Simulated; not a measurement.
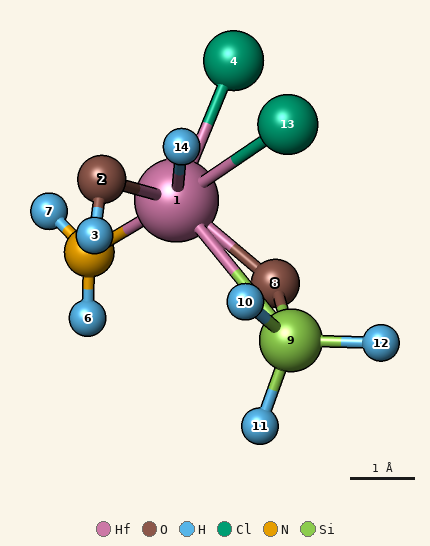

The starting structure (ball-and-stick view, seen at a tilt; atoms are numbered from 1 in the order of the input). Sticks mark near contacts.

**HfSiNH7Cl2O2: geometry relaxation (part 1 of 2)**

- system: HfSiNH7Cl2O2
- method: RHF/def2-SVP

The input holds or restrains some coordinates. It belongs to a series of runs on one base structure; here: pulled along the bonds that form and break, towards end B. Figures and captions count atoms from 1; the log counts them from 0 in places.

**Input**
```yaml
crystal:
  periodic: [false, false, false]
  atoms:
    - { symbol: Hf, position_ang: [0.0, 0.0, 0.0] }
    - { symbol: O, position_ang: [0.0, 0.0, 2.42] }
    - { symbol: H, position_ang: [-0.9095, -0.2814, 2.7571] }
    - { symbol: Cl, position_ang: [2.3764, 0.0, -0.8392] }
    - { symbol: "N", position_ang: [-1.0409, 1.8034, -0.7359] }
    - { symbol: H, position_ang: [-2.061, 1.7482, -1.0186] }
    - { symbol: H, position_ang: [-0.5204, 2.7241, -0.8065] }
    - { symbol: O, position_ang: [-0.975, -1.6891, -0.6893] }
    - { symbol: Si, position_ang: [-1.8567, -2.7511, 0.2684] }
    - { symbol: H, position_ang: [-1.4471, -2.6052, 1.6622] }
    - { symbol: H, position_ang: [-3.2801, -2.4505, 0.1462] }
    - { symbol: H, position_ang: [-1.6101, -4.1218, -0.1696] }
    - { symbol: Cl, position_ang: [1.4718, -2.235, 0.8892] }
    - { symbol: H, position_ang: [0.7582, -1.1514, 2.1491] }
basis:
  gaussian: { orbitals: def2-SVP }
hamiltonian:
  xc: hf
relax:
  f_tol: 0.15
  max_steps: 25
  restrain:
    - { distance: [0, 12], at: 2.52, k: 30.0 }
    - { distance: [13, 1], at: 1.01, k: 30.0 }
    - { distance: [0, 1], at: 3.27, k: 30.0 }
    - { distance: [13, 12], at: 2.57, k: 30.0 }
```

Machine: 4 threads of Arm Neoverse V1, 24 GiB of memory available, shared host.

Command:
```bash
dft run input.yaml --threads 4 --pin off --max-ram 5120MiB --backend cpu --events-out ev --progress --plain --runs-dir out
```

**Output**
```
The last accepted step is kept in [file] (removed where the run ends without a failure and the disk answers)
Engine: dft, aarch64-unknown-linux-gnu
Functional definition: HF
  exchange = exact_x
  correlation = 0
1682 factors; integrals over basis functions are off by at most 6.0e-4 eV
mean field evaluation 1: about -39809.2570 eV, gradient 6.2e1 eV
mean field evaluation 2: about -39809.4068 eV, gradient 6.2e1 eV
mean field evaluation 4: about -39818.0238 eV, gradient 4.9e0 eV
mean field evaluation 8: about -39818.1234 eV, gradient 6.3e-1 eV
mean field -39818.12459628 eV, -1463.2890892189 hartree, gradient 5.1e-5 eV, S^2 0.000000; 0 other end points of the search recorded, 0 dependent functions left out
the calculation of the forces begins
reference -39818.12459628 eV, -1463.2890892189 hartree; 45, 45 occupied and 118, 118 virtual orbitals, 1682 factors
relax step   1: F+E_penalty+E_count = -39818.12459628 eV  Δ(F+E_penalty+E_count) = +0.000e0 eV  max|allowed force component| = 3.505e0 eV/Å  E_restraint = 23.22485209 eV  max|allowed force component, restraints' pulls added| = 2.476e1 eV/Å  Δτ_max = 0.0000 Å  (41 SCF iters, accepted)
  distance Hf 0 - Cl 12 = 2.8199 Å
  distance H 13 - O 1 = 1.4050 Å
  distance Hf 0 - O 1 = 2.4200 Å
  distance H 13 - Cl 12 = 1.8085 Å
these checks for a lower state are left out or cut short: starts, cluster_reference, orbital_swaps, neighbouring_geometries, increment
1682 factors; integrals over basis functions are off by at most 6.2e-4 eV
mean field evaluation 16: about -39818.5460 eV, gradient 1.7e-1 eV
mean field -39818.79499491 eV, -1463.3137259142 hartree, gradient 1.0e-5 eV, S^2 0.000000; 0 other end points of the search recorded, 0 dependent functions left out
[... from here on the field's lines of each further geometry are left out, up to the last ...]
relax step   2: F+E_penalty+E_count = -39818.79499491 eV  Δ(F+E_penalty+E_count) = -6.704e-1 eV  max|allowed force component| = 3.961e0 eV/Å  E_restraint = 9.38947138 eV  max|allowed force component, restraints' pulls added| = 1.647e1 eV/Å  Δτ_max = 0.1976 Å  (42 SCF iters, accepted)
relax step   3: F+E_penalty+E_count = -39819.53874197 eV  Δ(F+E_penalty+E_count) = -7.437e-1 eV  max|allowed force component| = 2.294e0 eV/Å  E_restraint = 2.78982927 eV  max|allowed force component, restraints' pulls added| = 7.677e0 eV/Å  Δτ_max = 0.1948 Å  (44 SCF iters, accepted)
relax step   4: F+E_penalty+E_count = -39820.27121130 eV  Δ(F+E_penalty+E_count) = -7.325e-1 eV  max|allowed force component| = 1.223e0 eV/Å  E_restraint = 0.28591170 eV  max|allowed force component, restraints' pulls added| = 2.399e0 eV/Å  Δτ_max = 0.1913 Å  (44 SCF iters, accepted)
relax step   5: F+E_penalty+E_count = -39820.82432091 eV  Δ(F+E_penalty+E_count) = -5.531e-1 eV  max|allowed force component| = 1.582e0 eV/Å  E_restraint = 0.03042851 eV  max|allowed force component, restraints' pulls added| = 1.248e0 eV/Å  Δτ_max = 0.1948 Å  (44 SCF iters, accepted)
relax step   6: F+E_penalty+E_count = -39821.20612914 eV  Δ(F+E_penalty+E_count) = -3.818e-1 eV  max|allowed force component| = 1.834e0 eV/Å  E_restraint = 0.02531361 eV  max|allowed force component, restraints' pulls added| = 1.167e0 eV/Å  Δτ_max = 0.1976 Å  (38 SCF iters, accepted)
relax step   7: F+E_penalty+E_count = -39821.46241754 eV  Δ(F+E_penalty+E_count) = -2.563e-1 eV  max|allowed force component| = 1.679e0 eV/Å  E_restraint = 0.02177349 eV  max|allowed force component, restraints' pulls added| = 7.831e-1 eV/Å  Δτ_max = 0.1962 Å  (34 SCF iters, accepted)
relax step   8: F+E_penalty+E_count = -39821.65505469 eV  Δ(F+E_penalty+E_count) = -1.926e-1 eV  max|allowed force component| = 1.528e0 eV/Å  E_restraint = 0.02328268 eV  max|allowed force component, restraints' pulls added| = 6.254e-1 eV/Å  Δτ_max = 0.1995 Å  (38 SCF iters, accepted)
relax step   9: F+E_penalty+E_count = -39821.82468715 eV  Δ(F+E_penalty+E_count) = -1.696e-1 eV  max|allowed force component| = 1.100e0 eV/Å  E_restraint = 0.02493489 eV  max|allowed force component, restraints' pulls added| = 4.065e-1 eV/Å  Δτ_max = 0.1949 Å  (38 SCF iters, accepted)
relax step  10: F+E_penalty+E_count = -39821.96923732 eV  Δ(F+E_penalty+E_count) = -1.446e-1 eV  max|allowed force component| = 1.151e0 eV/Å  E_restraint = 0.02392195 eV  max|allowed force component, restraints' pulls added| = 3.917e-1 eV/Å  Δτ_max = 0.1996 Å  (38 SCF iters, accepted)
relax step  11: F+E_penalty+E_count = -39822.08891360 eV  Δ(F+E_penalty+E_count) = -1.197e-1 eV  max|allowed force component| = 1.036e0 eV/Å  E_restraint = 0.02541074 eV  max|allowed force component, restraints' pulls added| = 3.563e-1 eV/Å  Δτ_max = 0.1949 Å  (37 SCF iters, accepted)
relax step  12: F+E_penalty+E_count = -39822.18957230 eV  Δ(F+E_penalty+E_count) = -1.007e-1 eV  max|allowed force component| = 1.085e0 eV/Å  E_restraint = 0.02569592 eV  max|allowed force component, restraints' pulls added| = 4.770e-1 eV/Å  Δτ_max = 0.1907 Å  (37 SCF iters, accepted)
relax step  13: F+E_penalty+E_count = -39822.28384511 eV  Δ(F+E_penalty+E_count) = -9.427e-2 eV  max|allowed force component| = 1.174e0 eV/Å  E_restraint = 0.02268960 eV  max|allowed force component, restraints' pulls added| = 6.102e-1 eV/Å  Δτ_max = 0.1861 Å  (37 SCF iters, accepted)
relax step  14: F+E_penalty+E_count = -39822.38175097 eV  Δ(F+E_penalty+E_count) = -9.791e-2 eV  max|allowed force component| = 9.895e-1 eV/Å  E_restraint = 0.02763717 eV  max|allowed force component, restraints' pulls added| = 7.059e-1 eV/Å  Δτ_max = 0.1950 Å  (36 SCF iters, accepted)
relax step  15: F+E_penalty+E_count = -39822.44882376 eV  Δ(F+E_penalty+E_count) = -6.707e-2 eV  max|allowed force component| = 1.759e0 eV/Å  E_restraint = 0.01379958 eV  max|allowed force component, restraints' pulls added| = 8.304e-1 eV/Å  Δτ_max = 0.1945 Å  (38 SCF iters, accepted)
relax step  16: F+E_penalty+E_count = -39822.52497078 eV  Δ(F+E_penalty+E_count) = -7.615e-2 eV  max|allowed force component| = 1.858e0 eV/Å  E_restraint = 0.01325246 eV  max|allowed force component, restraints' pulls added| = 1.277e0 eV/Å  Δτ_max = 0.1930 Å  (37 SCF iters, accepted)
relax step  17: F+E_penalty+E_count = -39822.60503971 eV  Δ(F+E_penalty+E_count) = -8.007e-2 eV  max|allowed force component| = 1.385e0 eV/Å  E_restraint = 0.02566636 eV  max|allowed force component, restraints' pulls added| = 4.161e-1 eV/Å  Δτ_max = 0.1998 Å  (37 SCF iters, accepted)
relax step  18: F+E_penalty+E_count = -39822.61422098 eV  Δ(F+E_penalty+E_count) = -9.181e-3 eV  max|allowed force component| = 1.179e0 eV/Å  E_restraint = 0.03575730 eV  max|allowed force component, restraints' pulls added| = 9.319e-1 eV/Å  Δτ_max = 0.1940 Å  (37 SCF iters, rejected (line search))
relax step  19: F+E_penalty+E_count = -39822.64045286 eV  Δ(F+E_penalty+E_count) = -3.541e-2 eV  max|allowed force component| = 1.252e0 eV/Å  E_restraint = 0.03129846 eV  max|allowed force component, restraints' pulls added| = 2.181e-1 eV/Å  Δτ_max = 0.0970 Å  (38 SCF iters, accepted)
relax step  20: F+E_penalty+E_count = -39822.66360531 eV  Δ(F+E_penalty+E_count) = -2.315e-2 eV  max|allowed force component| = 1.196e0 eV/Å  E_restraint = 0.03406707 eV  max|allowed force component, restraints' pulls added| = 1.522e-1 eV/Å  Δτ_max = 0.1000 Å  (39 SCF iters, accepted)
the calculation of the forces begins
reference -39822.68073549 eV, -1463.4565242469 hartree; 45, 45 occupied and 118, 118 virtual orbitals, 1682 factors
relax step  21: F+E_penalty+E_count = -39822.68073549 eV  Δ(F+E_penalty+E_count) = -1.713e-2 eV  max|allowed force component| = 1.202e0 eV/Å  E_restraint = 0.03460938 eV  max|allowed force component, restraints' pulls added| = 8.648e-2 eV/Å  Δτ_max = 0.1500 Å  (37 SCF iters, accepted)
```

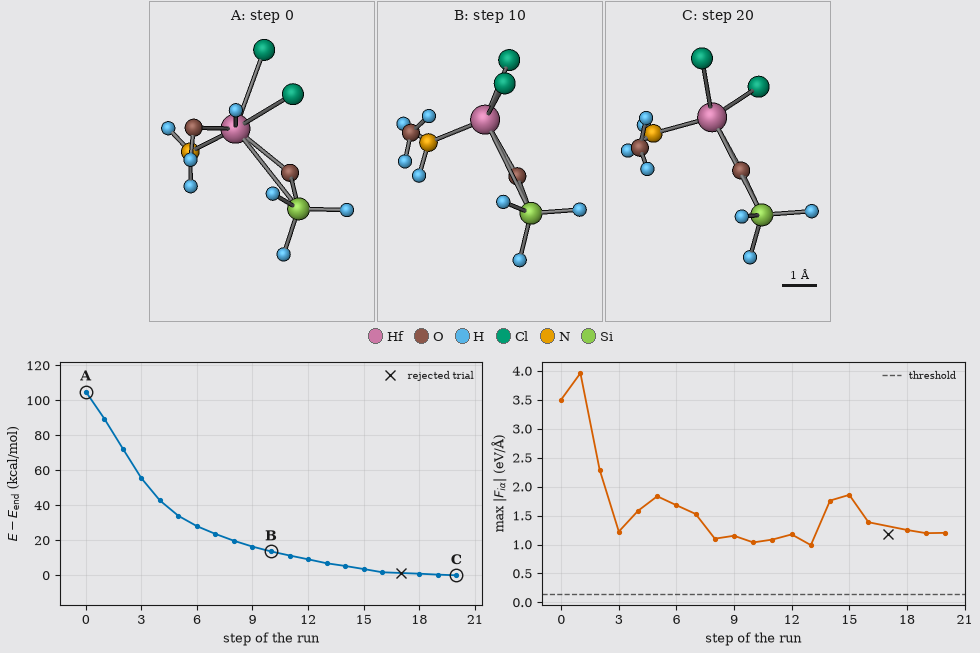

Frames of the restrained relaxation (ball-and-stick view, seen at a tilt) above the curves, on which the letters mark them (the first geometry is step 0 here and step 1 in the log).

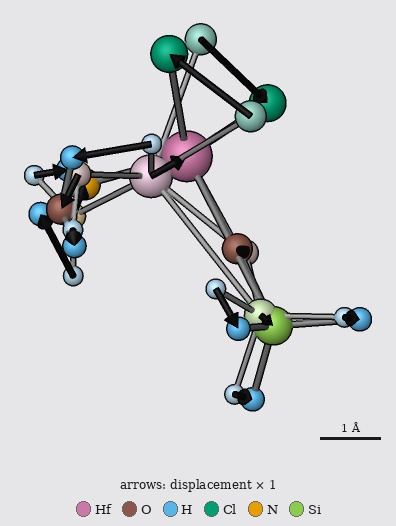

Start (faint) and end (solid) with the displacements as black arrows, at true length (ball-and-stick view, seen at a tilt). The two geometries are laid on each other by the best rigid fit. Cl4 moves most after the best rigid fit: 2.11 Å. By element the largest moves are Cl 2.11 Å, H 1.73 Å, N 0.77 Å, Hf 0.72 Å, O 0.66 Å, Si 0.28 Å. Distances before and after: Hf1–O2 2.420 → 3.259 Å, Hf1–H14 2.553 → 3.313 Å, O2–H14 1.405 → 0.971 Å, Hf1–Cl13 2.820 → 2.495 Å. New bonds form: O2–H14 (1.40 → 0.97 Å). Bonds break: Hf1–O2 (2.42 → 3.26 Å). Among the angles that change: N5–Hf1–Cl13 176.6° → 112.7°, Hf1–O8–Si9 125.0° → 173.1°, Cl4–Hf1–Cl13 67.2° → 108.7°. After 20 geometry steps the energy has fallen by 105.1 kcal/mol. The largest force component goes from 3.5 to 1.2 eV/Å. The line search rejected the trial step at point 17 (counted from 0) and went back. (Atoms are counted from 1 in the order of the input.)

```
  distance Hf 0 - Cl 12 = 2.4945 Å
  distance H 13 - O 1 = 0.9709 Å
  distance Hf 0 - O 1 = 3.2593 Å
  distance H 13 - Cl 12 = 2.5736 Å
1682 factors; integrals over basis functions are off by at most 7.7e-4 eV
mean field -39822.68073549 eV, -1463.4565242469 hartree, gradient 2.5e-5 eV, S^2 0.000000; 1 other end points of the search recorded, 0 dependent functions left out
the calculation of the forces begins
reference -39822.68073549 eV, -1463.4565242469 hartree; 45, 45 occupied and 118, 118 virtual orbitals, 1682 factors
Total energy: -39822.68073549 eV, -1463.4565242469 hartree
Atom 0 at     0.435692    -0.344071    -0.442967 Å, force     0.405600     0.010105     0.827510 eV/Å
Atom 1 at    -0.631350     0.045504     2.612019 Å, force     1.201549    -0.301467     0.004808 eV/Å
Atom 2 at    -1.159556    -0.605807     3.051113 Å, force     0.008263     0.014197    -0.011728 eV/Å
Atom 3 at     1.422887    -0.404934    -2.613007 Å, force    -0.005875    -0.018027    -0.012208 eV/Å
Atom 4 at    -0.384136     1.497244    -0.323623 Å, force     0.019902     0.035208     0.010839 eV/Å
Atom 5 at    -0.972971     1.792755     0.438833 Å, force     0.022135    -0.028701    -0.022237 eV/Å
Atom 6 at    -0.252976     2.266994    -0.958964 Å, force    -0.017323    -0.054752     0.023283 eV/Å
Atom 7 at    -0.907473    -1.736274    -0.294896 Å, force     0.011854    -0.060968     0.021010 eV/Å
Atom 8 at    -2.032148    -2.900205     0.028733 Å, force    -0.014138     0.049735     0.026161 eV/Å
Atom 9 at    -2.079581    -3.136731     1.492948 Å, force    -0.003222     0.003431    -0.027522 eV/Å
Atom 10 at    -3.366429    -2.454570    -0.426991 Å, force     0.001915     0.000244    -0.006673 eV/Å
Atom 11 at    -1.672276    -4.160611    -0.651207 Å, force     0.013759    -0.015622    -0.017474 eV/Å
Atom 12 at     2.219759    -0.717813     1.259962 Å, force    -0.459695     0.083924    -0.587858 eV/Å
Atom 13 at     0.286157    -0.151280     2.861148 Å, force    -1.184724     0.282693    -0.227910 eV/Å
Dipole moment:    -0.611951     0.050841     0.411361 e Å
```

**Trajectory as extended XYZ (Å, eV, eV/Å), 15 of the 21 frames kept, from step=1 to step=21**
```
14
Properties=species:S:1:pos:R:3:forces:R:3 step=1 energy=-39818.12460
Hf    0.0000    0.0000    0.0000    0.6228  -1.0520  -1.0477
O     0.0000    0.0000    2.4200   -1.0982  -3.5048  -2.5558
H    -0.9095   -0.2814    2.7571    2.7455   0.7650  -0.6028
Cl    2.3764    0.0000   -0.8392   -1.6258   1.4970  -0.2303
N    -1.0409    1.8034   -0.7359    0.8756  -1.8205   0.9432
H    -2.0610    1.7482   -1.0186    2.3744   0.9474   0.3707
H    -0.5204    2.7241   -0.8065   -1.8728  -1.7342  -0.1419
O    -0.9750   -1.6891   -0.6893   -0.2168   2.8630   1.8077
Si   -1.8567   -2.7511    0.2684    0.7386  -0.1199  -1.3784
H    -1.4471   -2.6052    1.6622   -0.1118   0.1743   0.4846
H    -3.2801   -2.4505    0.1462   -0.4309   0.1678   0.0463
H    -1.6101   -4.1218   -0.1696    0.0032  -0.3072  -0.0086
Cl    1.4718   -2.2350    0.8892   -1.0670   0.7667   2.5502
H     0.7582   -1.1514    2.1491   -0.9367   1.3574  -0.2371
14
Properties=species:S:1:pos:R:3:forces:R:3 step=2 energy=-39818.79499
Hf    0.0542   -0.0683   -0.1606    0.5171  -0.4427   0.1365
O     0.0287   -0.0548    2.5622    1.2520  -3.9612  -3.4080
H    -0.9025   -0.2819    2.7603    1.7246  -0.0971   0.0748
Cl    2.3642    0.0181   -0.8461   -0.5958   1.6128  -0.8844
N    -1.0294    1.7812   -0.7258    0.9348  -1.7730   0.4811
H    -2.0383    1.7558   -1.0148    1.9749   0.7031   0.4010
H    -0.5373    2.7061   -0.8072   -1.5053  -1.5410  -0.0231
O    -0.9832   -1.6685   -0.6798   -0.7376   1.8973   0.7306
Si   -1.8516   -2.7521    0.2589    0.4668  -0.2482  -0.7167
H    -1.4492   -2.6036    1.6650   -0.1435   0.1635   0.2341
H    -3.2830   -2.4491    0.1468   -0.2531   0.1419  -0.0272
H    -1.6095   -4.1255   -0.1705    0.0438  -0.2462  -0.0919
Cl    1.4743   -2.2495    0.7813   -0.8700   0.2831   1.4872
H     0.6683   -1.0177    2.2636   -2.8086   3.5076   1.6059
```
